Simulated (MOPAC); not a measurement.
# TaN2H4ClO (SMILES [NH2][Ta]([NH2])(=[O])[Cl]): PM7

Aim: the adiabatic ionisation energy of TaN2H4ClO at PM7, from 2 runs. 

Program for the calculation: MOPAC 23.2.5.

### 1 Starting point

TaN2H4ClO: 9 atoms, total charge 0, spin state singlet. SMILES: `[NH2][Ta]([NH2])(=[O])[Cl]`. All atoms were displaced at random from a relaxed shape. The run starts from this shape.

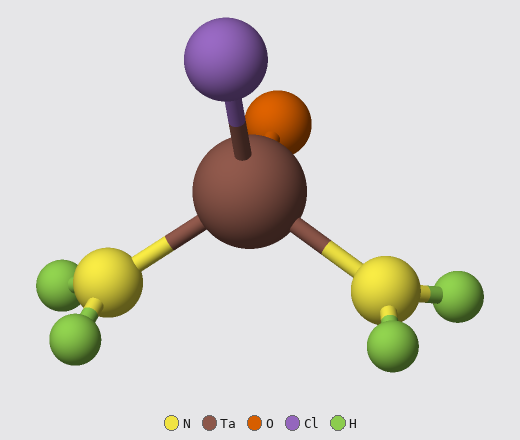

Viewed from a chosen angle; nitrogen yellow, tantalum brown, oxygen orange, chlorine purple, hydrogen green.

### 2 A structure relaxation at PM7

Input file run.mop:

```
pm7 cycles=300 precise gradients gnorm=0.05 disp ef aux(precision=6) t=10m threads=1
ClH4N2OTa

N     -1.134387     1.243867    -0.180913
Ta     0.552398     0.240401    -0.230404
N      0.330884    -1.620159     0.406583
O      0.998660     0.114157    -1.893557
Cl     2.175673     1.316671     1.015648
H     -1.699734     1.382345     0.669733
H     -1.603453     1.615452    -0.983739
H      0.486030    -2.463776    -0.162660
H      0.001316    -1.879437     1.330171
```

Run with:

```
$ mopac run.mop
```

run.out (excerpt; [...] marks lines left out):

```text
MOPAC v23.2.5
PM7 CALCULATION RESULTS
[...]
 *  GNORM      - EXIT WHEN GRADIENT NORM DROPS BELOW 0.050
[...]
           Empirical Formula: H4 N2 O Ta Cl  =     9 atoms
      MOLECULAR POINT GROUP   :   Cs
[...]
 CYCLE:     1 TIME:   0.371 TIME LEFT:  9.99M  GRAD.:   100.418 HEAT: -179.5417
[...]
 CYCLE:    53 TIME:   0.004 TIME LEFT:  9.97M  GRAD.:     0.043 HEAT: -185.4588
[...]
     SCF FIELD WAS ACHIEVED
[...]
                              SUM =       -185.45883 KCAL/MOL = FINAL HEAT OF FORMATION
          TOTAL ENERGY            =      -1110.46118 EV
          ELECTRONIC ENERGY       =      -3078.41848 EV
          CORE-CORE REPULSION     =       1967.95730 EV
          COSMO AREA              =        133.80 SQUARE ANGSTROMS
          COSMO VOLUME            =        123.59 CUBIC ANGSTROMS
          GRADIENT NORM           =          0.04304          =       0.01435 PER ATOM
          IONIZATION POTENTIAL    =          8.958076 EV
          HOMO LUMO ENERGIES (EV) =         -8.958  0.608
          NO. OF FILLED LEVELS    =         16
          MOLECULAR WEIGHT        =        264.4453         POINT GROUP:  Cs
[...]
                             CARTESIAN COORDINATES
   1    N       -1.084347553     1.268325677    -0.154192907
   2   Ta        0.488411582     0.198851712    -0.231007428
   3    N        0.382030191    -1.584794913     0.425341161
   4    O        1.017717780     0.143998009    -1.841271578
   5   Cl        2.232037525     1.343616276     0.980339403
   6    H       -1.845217964     1.212327920     0.544857560
   7    H       -1.428604007     1.841521093    -0.952255726
   8    H        0.751291038    -2.411358433    -0.088464496
   9    H       -0.223390688    -1.932905696     1.189010364
           Empirical Formula: H4 N2 O Ta Cl  =     9 atoms
      MOLECULAR POINT GROUP   :   Cs
[...]
              NET ATOMIC CHARGES AND DIPOLE CONTRIBUTIONS
  ATOM NO.   TYPE          CHARGE      No. of ELECS.   s-Pop       p-Pop       d-Pop
    1          N          -0.615726        5.6157     1.58024     4.03549
    2         Ta           0.772607        4.2274     0.82904     0.03283     3.36553
    3          N          -0.615984        5.6160     1.58006     4.03593
    4          O          -0.342165        6.3422     1.79844     4.54372
    5         Cl          -0.357413        7.3574     1.96818     5.38541     0.00382
    6          H           0.285263        0.7147     0.71474
    7          H           0.294056        0.7059     0.70594
    8          H           0.294049        0.7060     0.70595
    9          H           0.285314        0.7147     0.71469
 DIPOLE           X         Y         Z       TOTAL
 POINT-CHG.    -5.406    -2.660     0.590     6.054
 HYBRID        -0.954    -0.466     0.121     1.069
 SUM           -6.361    -3.126     0.711     7.123
[...]
 * JOB ENDED NORMALLY *
[...]
```

Wall time 2.3 s (1 thread of Intel Xeon Platinum 8375C at 2.90GHz (Ice Lake), shared host).

The path in brief:

```tsv
step	energy from the first frame kept (eV)	largest force (eV/Å)
0	0.0000	2.8850
3	-0.1227	1.8954
6	-0.1943	0.6589
9	-0.2126	0.1500
12	-0.2302	0.0844
15	-0.2391	0.1912
18	-0.2471	0.3338
21	-0.2509	0.0846
24	-0.2522	0.0745
27	-0.2534	0.0323
30	-0.2552	0.0635
33	-0.2561	0.0215
36	-0.2563	0.0183
39	-0.2565	0.0178
42	-0.2566	0.0031
45	-0.2566	0.0051
48	-0.2566	0.0026
51	-0.2566	0.0009
52	-0.2566	0.0009
```

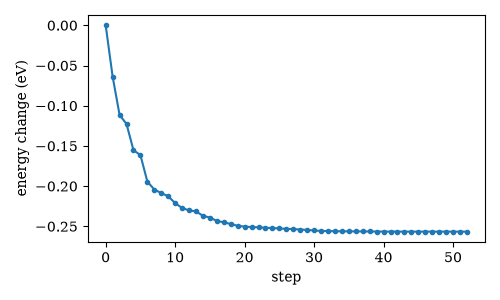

Energy along the run.

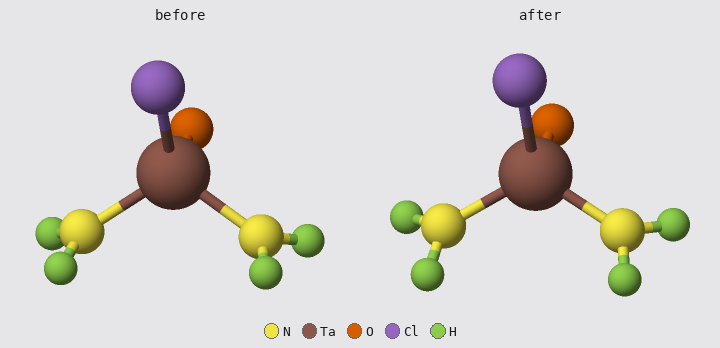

Before and after, at one scale.

After the run. Bond lengths: N1–Ta2 1.903 Å, Ta2–N3 1.904 Å, Ta2–O4 1.696 Å, Ta2–Cl5 2.412 Å, N1–H6 1.035 Å, N1–H7 1.041 Å, N3–H8 1.041 Å, N3–H9 1.035 Å. Some angles: N1–Ta2–N3 117.8°, N1–Ta2–O4 108.3°, N1–Ta2–Cl5 108.1°, N3–Ta2–O4 108.3°, N3–Ta2–Cl5 108.2°, O4–Ta2–Cl5 105.5°, Ta2–N1–H6 127.2°, Ta2–N1–H7 123.5°, Ta2–N3–H8 123.6°, Ta2–N3–H9 127.0°.

(Continued in part 2 of 2.)
